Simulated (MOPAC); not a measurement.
**AlH5Se (SMILES [AlH3-][SeH2+]) at MNDO**

Aim: the harmonic vibrations of AlH5Se. 

The calculation is run with MOPAC 23.2.5.

11 further runs of the same task are left out: 11 set aside as unsound or not needed.

## 1. The system as given

AlH5Se: 7 atoms, total charge 0, spin state singlet. SMILES: `[AlH3-][SeH2+]`. Geometry: optimised at MNDO.

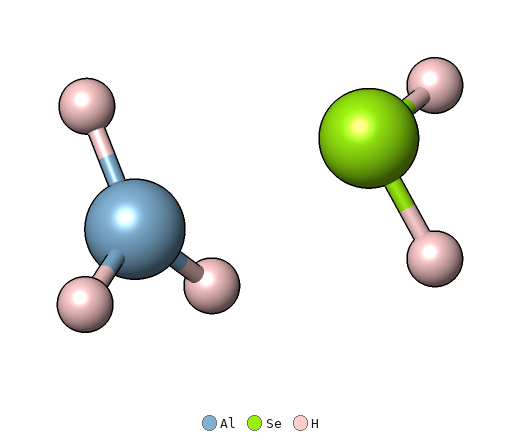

The structure, seen from a chosen angle (aluminium light blue, selenium green, hydrogen pink).

## 2. Vibrational wavenumbers at MNDO

The input, job.mop:

```
MNDO THERMO(200,600,200) FORCE AUX(PRECISION=9) THREADS=1
AlH5Se frequencies

Al -0.902169 1 -0.696487 1 -0.833765 1
Se 0.927988 1 0.402919 1 1.424555 1
H -0.339764 1 -1.984577 1 -0.819183 1
H -2.099936 1 -0.450197 1 -0.140627 1
H -0.432712 1 0.252008 1 -1.760616 1
H 2.112074 1 0.474994 1 0.593386 1
H 0.573898 1 1.789616 1 1.201530 1
```

Command:

```console
mopac job.mop
```

job.out:

```text
MOPAC v23.2.5
MNDO CALCULATION RESULTS

 *  MNDO       - The MNDO Hamiltonian to be used
 *  FORCE      - FORCE CALCULATION SPECIFIED
 *  THREADS=1  - MULTI-THREADING NOT USED
 *  AUX        - OUTPUT AUXILIARY INFORMATION
 *  THERMO     - THERMODYNAMIC QUANTITIES TO BE CALCULATED
MNDO THERMO(200,600,200) FORCE AUX(PRECISION=9) THREADS=1
 AlH5Se frequencies

   ATOM   CHEMICAL          X               Y               Z
  NUMBER   SYMBOL      (ANGSTROMS)     (ANGSTROMS)     (ANGSTROMS)

     1      Al         -0.90216900  *  -0.69648700  *  -0.83376500  *
     2      Se          0.92798800  *   0.40291900  *   1.42455500  *
     3       H         -0.33976400  *  -1.98457700  *  -0.81918300  *
     4       H         -2.09993600  *  -0.45019700  *  -0.14062700  *
     5       H         -0.43271200  *   0.25200800  *  -1.76061600  *
     6       H          2.11207400  *   0.47499400  *   0.59338600  *
     7       H          0.57389800  *   1.78961600  *   1.20153000  *

          CARTESIAN COORDINATES

    NO.       ATOM           X           Y           Z

     1        Al         -0.9022     -0.6965     -0.8338
     2        Se          0.9280      0.4029      1.4246
     3         H         -0.3398     -1.9846     -0.8192
     4         H         -2.0999     -0.4502     -0.1406
     5         H         -0.4327      0.2520     -1.7606
     6         H          2.1121      0.4750      0.5934
     7         H          0.5739      1.7896      1.2015

           Empirical Formula: H5 Al Se  =     7 atoms

      MOLECULAR POINT GROUP   :   Cs

      RHF CALCULATION, NO. OF DOUBLY OCCUPIED LEVELS = 7

          HEAT OF FORMATION =      34.545018 KCALS/MOLE

          CARTESIAN COORDINATE DERIVATIVES

   NUMBER  ATOM         X            Y            Z

     1      Al      0.020364    -0.003235     0.006307
     2      Se      0.014920     0.001483    -0.005376
     3       H     -0.001909     0.002252    -0.001303
     4       H     -0.010292    -0.001905    -0.004374
     5       H     -0.011008    -0.000236     0.004464
     6       H     -0.010496    -0.003126     0.000771
     7       H     -0.001577     0.004767    -0.000490

 DIPOLE           X         Y         Z       TOTAL
 POINT-CHG.     1.385     0.216    -0.367     1.449
 HYBRID         0.460    -0.452     0.766     1.002
 SUM            1.845    -0.236     0.399     1.902

          GRADIENT NORM =   0.03384

          MOLECULAR WEIGHT =  110.98

          ROTATIONAL CONSTANTS IN CM(-1)

          A =    1.67011128   B =    0.07728723   C =    0.07715801

           PRINCIPAL MOMENTS OF INERTIA IN UNITS OF 10**(-40)*GRAM-CM**2

          A =       16.7610   B =      362.1912   C =      362.7977

          ORIENTATION OF MOLECULE IN FORCE CALCULATION

    NO.       ATOM         X         Y         Z

     1         Al      -2.2671    0.0091   -0.0155
     2         Se       0.8407    0.0091   -0.0155
     3          H      -2.3810    1.4101   -0.0155
     4          H      -2.3816   -0.7002   -1.2236
     5          H      -2.3286   -0.6891    1.2042
     6          H       0.9595    0.4192    1.3686
     7          H       0.9607   -1.4005    0.2951

    FIRST DERIVATIVES WILL BE USED IN THE CALCULATION OF SECOND DERIVATIVES

          ESTIMATED TIME TO COMPLETE CALCULATION =        0.33 SECONDS

    FOR POINT-GROUP Cs   THERE ARE   2 UNIQUE SYMMETRY FUNCTIONS.

 STEP:   1 TIME =     0.00 SECS, INTEGRAL =      0.00 TIME LEFT: 172799.99
 STEP:   2 TIME =     0.00 SECS, INTEGRAL =      0.00 TIME LEFT: 172799.99
 STEP:   3 TIME =     0.01 SECS, INTEGRAL =      0.01 TIME LEFT: 172799.98
 STEP:   4 TIME =     0.00 SECS, INTEGRAL =      0.01 TIME LEFT: 172799.98
 STEP:   5 TIME =     0.01 SECS, INTEGRAL =      0.02 TIME LEFT: 172799.98
 STEP:   6 TIME =     0.00 SECS, INTEGRAL =      0.02 TIME LEFT: 172799.98
 STEP:   7 TIME =     0.00 SECS, INTEGRAL =      0.02 TIME LEFT: 172799.98
 STEP:   8 TIME =     0.01 SECS, INTEGRAL =      0.02 TIME LEFT: 172799.97
 STEP:   9 TIME =     0.00 SECS, INTEGRAL =      0.02 TIME LEFT: 172799.97
 STEP:  10                       INTEGRAL =      0.02 TIME LEFT: 172799.97
 STEP:  11                       INTEGRAL =      0.02 TIME LEFT: 172799.97
 STEP:  12                       INTEGRAL =      0.02 TIME LEFT: 172799.97
 STEP:  13 TIME =     0.00 SECS, INTEGRAL =      0.02 TIME LEFT: 172799.97
 STEP:  14 TIME =     0.01 SECS, INTEGRAL =      0.03 TIME LEFT: 172799.96
 STEP:  15 TIME =     0.00 SECS, INTEGRAL =      0.03 TIME LEFT: 172799.96
 STEP:  16 TIME =     0.00 SECS, INTEGRAL =      0.03 TIME LEFT: 172799.96
 STEP:  17 TIME =     0.01 SECS, INTEGRAL =      0.04 TIME LEFT: 172799.95
 STEP:  18 TIME =     0.00 SECS, INTEGRAL =      0.04 TIME LEFT: 172799.95
 STEP:  19                       INTEGRAL =      0.04 TIME LEFT: 172799.95
 STEP:  20                       INTEGRAL =      0.04 TIME LEFT: 172799.95
 STEP:  21                       INTEGRAL =      0.04 TIME LEFT: 172799.95

(To convert to Hartree/Bohr^2, multiply by (10^(-21) x N x a0^2)/(4.184 x 627.51) =  0.0642)

           FORCE MATRIX IN MILLIDYNES/ANGSTROM

                 Al  1      Se  2       H  3       H  4       H  5       H  6
 ------------------------------------------------------------------------------
    Al    1   6.021551
    Se    2   0.121867   3.817237
     H    3   2.489187   0.053546   2.586794
     H    4   2.489021   0.053743   0.181712   2.586794
     H    5   2.479157   0.076662   0.182733   0.182703   2.578638
     H    6   0.052803   2.366074   0.010649   0.013397   0.015388   2.333811
     H    7   0.052534   2.366161   0.013086   0.010649   0.015289   0.298508

                  H  7
 ------------------
     H    7   2.333811

          HEAT OF FORMATION =      34.545018 KCALS/MOLE

          ZERO POINT ENERGY      21.623 KCAL/MOL

           NORMAL COORDINATE ANALYSIS (Total motion = 1 Angstrom)

   Root No.       1         2         3         4         5         6         7         8

                 1 A"      1 A'      2 A"      2 A'      3 A"      3 A'      4 A'      5 A'

                  32.4      68.0     252.1     263.1     342.0     355.0     759.3     863.5

           1   -0.0000    0.2009    0.0000   -0.0014   -0.0000    0.0033   -0.0315   -0.0012
           2    0.0002   -0.0012    0.0040    0.0029   -0.0114    0.0060   -0.0005    0.0148
           3    0.0001    0.0020    0.0023   -0.0050   -0.0066   -0.0103    0.0008   -0.0250
           4    0.0000   -0.0725   -0.0000    0.0050   -0.0000   -0.0080   -0.0015   -0.0002
[... 15 lines of this table left out ...]
          20    0.0501   -0.0012   -0.0175   -0.0131   -0.0161    0.0127   -0.0003   -0.0032
          21    0.2400    0.0017    0.0078    0.0166    0.0066   -0.0235   -0.0011   -0.0033

   Root No.       9        10        11        12        13        14        15

                 4 A"      6 A'      7 A'      5 A"      8 A'      9 A'      6 A"

                 865.2    1009.0    1974.8    1999.6    2110.4    2114.8    2116.4

           1   -0.0000   -0.0000   -0.0001    0.0000    0.0021   -0.0009   -0.0000
           2   -0.0226    0.0001   -0.0001   -0.0002    0.0017    0.0126   -0.0256
           3   -0.0133   -0.0002    0.0002   -0.0001   -0.0030   -0.0214   -0.0151
           4    0.0000   -0.0010    0.0010    0.0000    0.0001    0.0000    0.0000
[... 15 lines of this table left out ...]
          20    0.0012    0.1151    0.4710    0.4730    0.0031    0.0073   -0.0075
          21   -0.0015    0.4744   -0.1049   -0.1044    0.0022   -0.0017    0.0015

           MASS-WEIGHTED COORDINATE ANALYSIS (NORMAL COORDINATES)

   Root No.       1         2         3         4         5         6         7         8

                 1 A"      1 A'      2 A"      2 A'      3 A"      3 A'      4 A'      5 A'

                  32.4      68.0     252.1     263.1     342.0     355.0     759.3     863.5

           1   -0.0000    0.8211    0.0000   -0.0154   -0.0000    0.0353   -0.2841   -0.0093
           2    0.0027   -0.0047    0.0423    0.0319   -0.1183    0.0644   -0.0044    0.1141
           3    0.0017    0.0080    0.0239   -0.0560   -0.0689   -0.1105    0.0074   -0.1934
           4    0.0000   -0.5067   -0.0000    0.0942   -0.0000   -0.1481   -0.0235   -0.0030
[... 15 lines of this table left out ...]
          20    0.1102   -0.0009   -0.0354   -0.0282   -0.0323    0.0263   -0.0006   -0.0048
          21    0.5279    0.0013    0.0157    0.0357    0.0133   -0.0489   -0.0020   -0.0050

   Root No.       9        10        11        12        13        14        15

                 4 A"      6 A'      7 A'      5 A"      8 A'      9 A'      6 A"

                 865.2    1009.0    1974.8    1999.6    2110.4    2114.8    2116.4

           1   -0.0000   -0.0000   -0.0009    0.0000    0.0186   -0.0084   -0.0000
           2   -0.1935    0.0008   -0.0008   -0.0014    0.0157    0.1125   -0.1936
           3   -0.1141   -0.0013    0.0014   -0.0009   -0.0266   -0.1907   -0.1143
           4    0.0000   -0.0128    0.0125    0.0000    0.0015    0.0001    0.0000
[... 15 lines of this table left out ...]
          20    0.0020    0.1651    0.6838    0.6836    0.0054    0.0126   -0.0109
          21   -0.0025    0.6806   -0.1523   -0.1509    0.0038   -0.0030    0.0022

          DESCRIPTION OF VIBRATIONS

 VIBRATION          1    1A"         ATOM PAIR     ENERGY CONTRIBUTION    RADIAL
 FREQUENCY            32.41         Se2 -- H 7         +30.1% (999.0%)      0.8%
 TRANSITION DIPOLE   0.0828         Se2 -- H 6         +30.1% (999.0%)      0.8%
 TRAVEL (Ang.)       0.0000         Al1 -- H 4         +13.3% (785.7%)      0.0%
 REDUCED MASS        0.2314         Al1 -- H 3         +13.3% (785.7%)      0.0%
 EFFECTIVE MASS     24.9954         Al1 -- H 5         +13.1% (780.1%)      0.0%
 FORCE CONSTANT      0.0001

 VIBRATION          2    1A'         ATOM PAIR     ENERGY CONTRIBUTION    RADIAL
 FREQUENCY            68.01         Al1 -- Se2         +37.7% (276.8%)    100.0%
 TRANSITION DIPOLE   0.8198         Al1 -- H 5         +21.0% (206.3%)      0.1%
 TRAVEL (Ang.)       0.2382         Al1 -- H 3         +19.6% (199.5%)      0.7%
 REDUCED MASS       17.4714         Al1 -- H 4         +19.6% (199.5%)      0.7%
 EFFECTIVE MASS    156.1367
 FORCE CONSTANT      0.0476

 VIBRATION          3    2A"         ATOM PAIR     ENERGY CONTRIBUTION    RADIAL
 FREQUENCY           252.12         Al1 -- H 4         +39.2% (107.0%)      0.4%
 TRANSITION DIPOLE   0.1898         Al1 -- H 3         +39.2% (107.0%)      0.4%
 TRAVEL (Ang.)       0.0000         Se2 -- H 6         +10.2% ( 54.7%)      0.0%
 REDUCED MASS        0.2662         Se2 -- H 7         +10.2% ( 54.7%)      0.0%
 EFFECTIVE MASS      1.2104
 FORCE CONSTANT      0.0100

 VIBRATION          4    2A'         ATOM PAIR     ENERGY CONTRIBUTION    RADIAL
 FREQUENCY           263.06         Al1 -- H 5         +56.2% (127.5%)      0.6%
 TRANSITION DIPOLE   0.2379         Al1 -- H 3         +13.8% ( 63.2%)      0.7%
 TRAVEL (Ang.)       0.9359         Al1 -- H 4         +13.8% ( 63.2%)      0.6%
 REDUCED MASS        0.2927         Se2 -- H 7          +7.8% ( 47.4%)      0.1%
 EFFECTIVE MASS      1.5403
 FORCE CONSTANT      0.0119

 VIBRATION          5    3A"         ATOM PAIR     ENERGY CONTRIBUTION    RADIAL
 FREQUENCY           342.01         Al1 -- H 4         +27.2% ( 61.6%)      4.6%
 TRANSITION DIPOLE   0.0301         Al1 -- H 3         +27.2% ( 61.6%)      4.6%
 TRAVEL (Ang.)       0.8558         Se2 -- H 6         +19.7% ( 52.5%)      0.8%
 REDUCED MASS        0.2692         Se2 -- H 7         +19.7% ( 52.4%)      0.8%
 EFFECTIVE MASS      2.2550
 FORCE CONSTANT      0.0186

 VIBRATION          6    3A'         ATOM PAIR     ENERGY CONTRIBUTION    RADIAL
 FREQUENCY           355.00         Al1 -- H 5         +27.8% ( 58.5%)      6.5%
 TRANSITION DIPOLE   0.2080         Se2 -- H 7         +23.6% ( 53.8%)      0.2%
 TRAVEL (Ang.)       0.7466         Se2 -- H 6         +23.6% ( 53.8%)      0.2%
 REDUCED MASS        0.3407         Al1 -- H 3         +11.0% ( 36.7%)      3.0%
 EFFECTIVE MASS      2.4786         Al1 -- H 4         +10.9% ( 36.7%)      2.7%
 FORCE CONSTANT      0.0253

 VIBRATION          7    4A'         ATOM PAIR     ENERGY CONTRIBUTION    RADIAL
 FREQUENCY           759.29         Al1 -- H 5         +34.0% ( 43.2%)      0.0%
 TRANSITION DIPOLE   2.2652         Al1 -- H 3         +32.3% ( 42.1%)      0.0%
 TRAVEL (Ang.)       0.4396         Al1 -- H 4         +32.3% ( 42.1%)      0.0%
 REDUCED MASS        0.4596         Al1 -- Se2          +1.3% (  8.5%)     99.9%
 EFFECTIVE MASS      1.8252
 FORCE CONSTANT      0.1561

 VIBRATION          8    5A'         ATOM PAIR     ENERGY CONTRIBUTION    RADIAL
 FREQUENCY           863.53         Al1 -- H 4         +48.0% ( 59.6%)      1.0%
 TRANSITION DIPOLE   1.1336         Al1 -- H 3         +48.0% ( 59.6%)      1.6%
 TRAVEL (Ang.)       0.3873         Al1 -- Se2          +2.4% ( 13.4%)      0.1%
 REDUCED MASS        0.5206         Al1 -- H 5          +1.5% ( 10.4%)     98.6%
 EFFECTIVE MASS      1.7524
 FORCE CONSTANT      0.2287

 VIBRATION          9    4A"         ATOM PAIR     ENERGY CONTRIBUTION    RADIAL
 FREQUENCY           865.16         Al1 -- H 5         +64.0% ( 68.8%)      0.0%
 TRANSITION DIPOLE   1.1558         Al1 -- H 3         +16.8% ( 35.2%)      9.7%
 TRAVEL (Ang.)       0.3864         Al1 -- H 4         +16.8% ( 35.2%)     11.2%
 REDUCED MASS        0.5219         Al1 -- Se2          +2.4% ( 13.4%)      0.0%
 EFFECTIVE MASS      1.7471
 FORCE CONSTANT      0.2302

 VIBRATION         10    6A'         ATOM PAIR     ENERGY CONTRIBUTION    RADIAL
 FREQUENCY          1008.97         Se2 -- H 7         +49.9% ( 50.8%)      0.7%
 TRANSITION DIPOLE   0.1736         Se2 -- H 6         +49.9% ( 50.8%)      0.7%
 TRAVEL (Ang.)       0.3641         Al1 -- Se2          +0.2% (  2.8%)      1.3%
 REDUCED MASS        0.5043
 EFFECTIVE MASS      1.2622
 FORCE CONSTANT      0.3025

 VIBRATION         11    7A'         ATOM PAIR     ENERGY CONTRIBUTION    RADIAL
 FREQUENCY          1974.85         Se2 -- H 7         +50.0% ( 71.1%)     98.9%
 TRANSITION DIPOLE   1.4626         Se2 -- H 6         +50.0% ( 71.1%)     98.9%
 TRAVEL (Ang.)       0.2606
 REDUCED MASS        0.5028
 EFFECTIVE MASS      1.2093
 FORCE CONSTANT      1.1554

 VIBRATION         12    5A"         ATOM PAIR     ENERGY CONTRIBUTION    RADIAL
 FREQUENCY          1999.60         Se2 -- H 6         +50.0% ( 70.3%)     99.0%
 TRANSITION DIPOLE   0.9910         Se2 -- H 7         +50.0% ( 70.3%)     99.0%
 TRAVEL (Ang.)       0.2585
 REDUCED MASS        0.5045
 EFFECTIVE MASS      1.2333
 FORCE CONSTANT      1.1886

 VIBRATION         13    8A'         ATOM PAIR     ENERGY CONTRIBUTION    RADIAL
 FREQUENCY          2110.42         Al1 -- H 5         +46.8% ( 67.4%)     99.9%
 TRANSITION DIPOLE   0.2421         Al1 -- H 3         +26.6% ( 50.8%)     99.6%
 TRAVEL (Ang.)       0.2980         Al1 -- H 4         +26.6% ( 50.8%)     99.7%
 REDUCED MASS        0.3599
 EFFECTIVE MASS      1.0199
 FORCE CONSTANT      0.9444

 VIBRATION         14    9A'         ATOM PAIR     ENERGY CONTRIBUTION    RADIAL
 FREQUENCY          2114.80         Al1 -- H 5         +53.4% ( 73.8%)    100.0%
 TRANSITION DIPOLE   0.9228         Al1 -- H 3         +23.1% ( 48.6%)     92.4%
 TRAVEL (Ang.)       0.2749         Al1 -- H 4         +23.1% ( 48.6%)     91.0%
 REDUCED MASS        0.4220         Al1 -- Se2          +0.3% (  5.4%)      0.1%
 EFFECTIVE MASS      1.4723
 FORCE CONSTANT      1.1120

 VIBRATION         15    6A"         ATOM PAIR     ENERGY CONTRIBUTION    RADIAL
 FREQUENCY          2116.41         Al1 -- H 4         +49.7% ( 71.3%)     98.9%
 TRANSITION DIPOLE   0.9295         Al1 -- H 3         +49.7% ( 71.3%)     98.3%
 TRAVEL (Ang.)       0.2469         Al1 -- Se2          +0.3% (  5.5%)      0.0%
 REDUCED MASS        0.5226         Al1 -- H 5          +0.3% (  5.3%)      0.0%
 EFFECTIVE MASS      1.4858
 FORCE CONSTANT      1.3793

      SYMMETRY NUMBER FOR POINT-GROUP Cs  =  1

          SYSTEM IS A GROUND STATE

 AlH5Se frequencies

          MOLECULE IS NOT LINEAR

          THERE ARE 15 GENUINE VIBRATIONS IN THIS SYSTEM
          THIS THERMODYNAMICS CALCULATION IS LIMITED TO
          MOLECULES WHICH HAVE NO INTERNAL ROTATIONS

                    CALCULATED THERMODYNAMIC PROPERTIES
                                          *
   TEMP. (K)   PARTITION FUNCTION   H.O.F.    ENTHALPY  HEAT CAPACITY ENTROPY
                                   KCAL/MOL   CAL/MOLE    CAL/K/MOL  CAL/K/MOL

 298.00  VIB.     0.7847D+02                  2257.2959    12.8418    16.2444
         ROT.     0.5294D+05                   888.2803     2.9808    24.5955
         INT.     0.4154D+07                  3145.5762    15.8226    40.8399
         TRA.     0.1130D+28                  1480.4672     4.9680    40.0263
         TOT.                       34.545    4626.0433    20.7906    80.8662

[... 15 lines of this table left out ...]
         TRA.     0.3229D+28                  2980.8064     4.9680    43.5032
         TOT.                       41.807   11887.7343    26.8544    97.4483

   *: NOTE: HEATS OF FORMATION ARE RELATIVE TO THE
            ELEMENTS IN THEIR STANDARD STATE AT 298K
              (=  Standard Enthalpy of Formation).

            Hvib:  Zero-point energy is not included.
                   frequencies of less than zero cm-1 are not included.
            Hrot = (3/2)RT
            Htra = (3/2)RT + pV = (5/2)RT

            Heat capacity is Cp, not Cv

           FORCE CONSTANT IN CARTESIAN COORDINATES (Millidynes/A)

    ATOM   CHEMICAL       X               Y               Z
   NUMBER   SYMBOL  FORCE CONSTANT  FORCE CONSTANT  FORCE CONSTANT

      1      Al        0.822762        4.225007        4.208312
      2      Se        0.264495        2.619433        2.737549
      3       H        0.153377        2.548298        0.279131
      4       H        0.153378        0.836603        1.990825
      5       H        0.146210        0.868116        1.969196
      6       H        0.074931        0.461087        2.138061
      7       H        0.074930        2.209899        0.389250

 *                    *
 * JOB ENDED NORMALLY *
 *                    *

 TOTAL JOB TIME:             0.05 SECONDS

 == MOPAC DONE ==
```

Wall time 0.08 s (1 thread of Arm Neoverse N1, shared host).

## 3. Outcome

At MNDO:

```
                   quantity          value
          heat of formation  34.5 kcal/mol
 lowest harmonic wavenumber        32 cm⁻¹
highest harmonic wavenumber      2116 cm⁻¹
          zero-point energy    90.5 kJ/mol
```

**Reading.** All 15 modes are real, so the shape is a minimum at this level.
